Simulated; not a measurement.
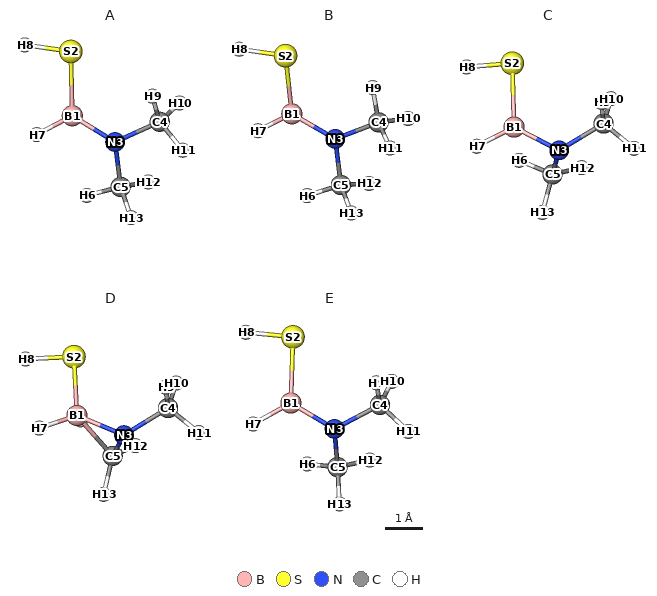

5 geometries from one relaxation of C₂H₈BNS (started from a transition state, displaced along its imaginary mode), in shuffled order. A ball-and-stick model, seen at a tilt.

These are results of an electronic-structure code, RKS PBE0-D4/def2-TZVP, not measurements. Set-up: force threshold 0.005 eV/Å; at most 200 steps.

Order the frames from highest to lowest energy.

Answer. D, C, E, A, B. They are steps 0, 4, 8, 11, 22, at +2.985 eV, +1.602 eV, +0.664 eV, +0.099 eV relative to the last. The atom that moves furthest after the best rigid fit is H6 (1.65 Å). By element the largest moves are H 1.65 Å, S 1.59 Å, N 0.86 Å, B 0.62 Å, C 0.44 Å. Some distances before and after: S2–H6 1.800 → 4.376 Å, B1–H6 1.379 → 2.558 Å, B1–C5 1.714 → 2.480 Å, C5–H6 1.442 → 1.089 Å. Bonds break, among them: B1–H6 (1.38 → 2.56 Å). Bond angles that change, for instance: B1–N3–C5 72.1° → 122.0°, C4–N3–C5 120.1° → 113.3°, N3–C5–H12 117.1° → 110.9°. Over 22 geometry steps the energy falls by 2.985 eV. The largest force component goes from 1.3 to 0.0029 eV/Å. The run took 61 s on 8 threads of Oxide Virtual Turin-like (shared host).
